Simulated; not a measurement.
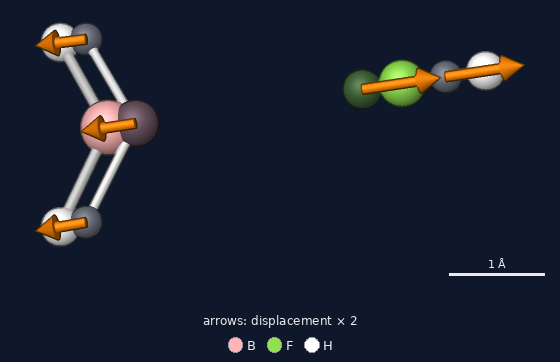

This is a relaxation of BH₃F (multiplicity 2). The starting structure is drawn faded, the final one solid; orange arrows show the displacements, 2 times their true length. The two geometries are superimposed by the best rigid fit.

The picture is a ball-and-stick view, seen at a tilt.

The run was meant to prepare an end point of a later path (reaction) calculation, from a guessed geometry; whether the relaxed structure still is that end point isn't judged here.

These are results of UKS B3LYP-D4/6-31G* in the program, not measurements. (collinear spin; force threshold 0.03 eV/Å; at most 50 steps)

### What happened in the run?

Over 3 geometry steps the energy falls by 0.125 eV. Largest force component: 0.53 eV/Å at the start, 0.012 eV/Å at the end. The largest moves after the best rigid fit, 0.44 Å, are those of F and H atoms. By element the largest moves are H 0.44 Å, F 0.44 Å, B 0.31 Å. Bond angles that change, for instance: H–B–H 125.1° → 127.2°. Cost: 2.5 s on 1 thread of Intel(R) Xeon(R) 6975P-C (Granite Rapids), with other jobs on the host, peak memory 0.12 GiB.

Limits of the set-up: the start holds two separate molecules, 2.5 Å apart at their closest, whose relative position is a soft coordinate.
